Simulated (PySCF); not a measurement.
# BSiH4F: one change and its effect

System: BSiH4F.
Method of run A: GIAO PBE0/6-31G* NMR shielding, non-relativistic, gas phase (PySCF 2.14.0).

The geometry comes from this level: PBE0-D3(BJ)/def2-SVP. Text and figures count atoms from 1; the logs count them from 0 in places.

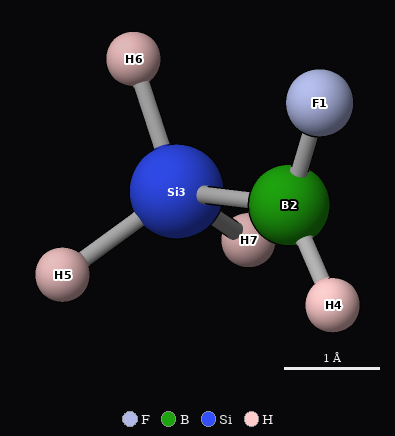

**Figure 1.** The structure (ball-and-stick view, seen at a tilt; atoms are numbered from 1 in the order of the input).

## Input, run A
```
{"job": {"kind": "nmr", "xc": "PBE0", "basis": "6-31G*", "pop": true}, "charge": 0, "multiplicity": 1}
F      2.009467     1.075633    -0.152758
B      1.285242    -0.018165    -0.004434
Si    -0.748811     0.075100     0.001228
H      1.899430    -1.059487     0.119925
H     -1.268194    -0.507607     1.279704
H     -1.276121     1.466460    -0.146421
H     -1.276928    -0.765407    -1.120545
```

The first line tells a small driver script what to run in PySCF; the rest is the geometry in Å.

Launched with:
```bash
OMP_NUM_THREADS=1 python <driver script> task.json out
```

Hardware: 1 CPU thread, shared host.

## Output (run A)
```
coarse grid: 6280 points
cycle   1  E = -416.3072315148  dE = -5.973e-02  |g| = 4.377e-01  |ddm| = 2.133e+00
cycle   2  E = -416.2557004683  dE =  5.153e-02  |g| = 7.179e-01  |ddm| = 6.745e-01
cycle   3  E = -416.3400866303  dE = -8.439e-02  |g| = 1.765e-02  |ddm| = 4.409e-01
cycle   4  E = -416.3401656501  dE = -7.902e-05  |g| = 4.173e-03  |ddm| = 2.255e-02
cycle   5  E = -416.3401717899  dE = -6.140e-06  |g| = 9.620e-04  |ddm| = 6.558e-03
final grid: 56232 points
cycle   6  E = -416.3241145485  dE = -1.203e-05  |g| = 1.060e-03  |ddm| = 1.008e-02
cycle   7  E = -416.3241147726  dE = -2.242e-07  |g| = 7.047e-04  |ddm| = 2.349e-03
cycle   8  E = -416.3241149303  dE = -1.577e-07  |g| = 1.124e-04  |ddm| = 9.523e-04
cycle   9  E = -416.3241149319  dE = -1.633e-09  |g| = 7.027e-05  |ddm| = 1.292e-04
cycle  10  E = -416.3241149327  dE = -8.113e-10  |g| = 1.106e-05  |ddm| = 4.656e-05
converged SCF energy = -416.3241149327

GIAO shielding tensors (ppm)
atom      isotropic    diamagn.    paramagn.     s11        s22        s33       span
  0 F      115.168     465.980    -350.812   -143.809    -38.609    527.922    671.731
  1 B       41.736     194.156    -152.420    -40.526     70.040     95.694    136.220
  2 Si     492.302     882.656    -390.354    476.049    491.018    509.839     33.790
  3 H       24.963      28.437      -3.474     21.920     24.632     28.336      6.416
  4 H       28.279      29.169      -0.890     25.841     26.537     32.458      6.617
  5 H       28.502      29.345      -0.843     25.537     26.853     33.117      7.580
  6 H       28.285      29.176      -0.891     25.859     26.543     32.454      6.594
```

For run B the input was changed thus:
```diff
-"basis": "6-31G*"
+"basis": "cc-pVTZ"
```

How does run B compare with run A?

The total energy of run B is 52.7 kcal/mol lower, which measures the change of settings and not a stability. The HOMO goes from −8.01 to −8.19 eV. The LUMO goes from −1.39 to −1.73 eV. The dipole moment goes from 0.34 to 0.49 D. Of all shieldings, the largest change is that of Si3, by −24.8 ppm. The SCF takes 11 iterations against 10. The basis functions go from 54 to 150.

## Output (run B)
```
coarse grid: 6280 points
cycle   1  E = -416.3730953775  dE = -5.680e-02  |g| = 4.326e-01  |ddm| = 4.790e+00
cycle   2  E = -416.3246117862  dE =  4.848e-02  |g| = 7.287e-01  |ddm| = 1.212e+00
cycle   3  E = -416.4029291168  dE = -7.832e-02  |g| = 1.905e-02  |ddm| = 7.236e-01
cycle   4  E = -416.4030015971  dE = -7.248e-05  |g| = 4.778e-03  |ddm| = 3.574e-02
cycle   5  E = -416.4030064107  dE = -4.814e-06  |g| = 7.979e-04  |ddm| = 8.446e-03
final grid: 56232 points
cycle   6  E = -416.4080196760  dE = -5.450e-05  |g| = 3.395e-03  |ddm| = 5.474e-02
cycle   7  E = -416.4080190612  dE =  6.148e-07  |g| = 4.013e-03  |ddm| = 8.928e-03
cycle   8  E = -416.4080214328  dE = -2.372e-06  |g| = 6.686e-04  |ddm| = 4.904e-03
cycle   9  E = -416.4080215035  dE = -7.069e-08  |g| = 1.277e-04  |ddm| = 1.052e-03
cycle  10  E = -416.4080215085  dE = -4.999e-09  |g| = 1.393e-05  |ddm| = 2.856e-04
cycle  11  E = -416.4080215086  dE = -7.680e-11  |g| = 2.580e-06  |ddm| = 3.157e-05
converged SCF energy = -416.4080215086

GIAO shielding tensors (ppm)
atom      isotropic    diamagn.    paramagn.     s11        s22        s33       span
  0 F      112.200     464.329    -352.130   -148.667    -40.111    525.377    674.044
  1 B       29.067     190.161    -161.093    -60.006     58.241     88.967    148.972
  2 Si     467.469     886.809    -419.340    455.788    460.221    486.399     30.611
  3 H       24.458      27.956      -3.499     20.994     24.354     28.024      7.030
  4 H       27.710      29.063      -1.354     25.217     26.052     31.860      6.643
  5 H       28.003      29.324      -1.321     25.292     26.076     32.642      7.351
  6 H       27.719      29.073      -1.354     25.239     26.066     31.853      6.613
```

## The two runs side by side

| quantity | run A | run B |
| --- | --- | --- |
| outcome | converged | converged |
| total energy (hartree) | −416.324115 | −416.408022 |
| HOMO (eV) | −8.01 | −8.19 |
| LUMO (eV) | −1.39 | −1.73 |
| dipole moment (D) | 0.34 | 0.49 |
| shielding of F1 (ppm) | 115.2 | 112.2 |
| shielding of B2 (ppm) | 41.7 | 29.1 |
| shielding of Si3 (ppm) | 492.3 | 467.5 |
| shielding of H4 (ppm) | 25.0 | 24.5 |
| shielding of H5 (ppm) | 28.3 | 27.7 |
| shielding of H6 (ppm) | 28.5 | 28.0 |
| shielding of H7 (ppm) | 28.3 | 27.7 |
| SCF iterations | 10 | 11 |
| basis functions | 54 | 150 |
| wall time (shared host) | 3.8 s | 11 s |

Hardware used for the timed runs behind this: one thread of Arm Neoverse N1. The machines were shared with other jobs.
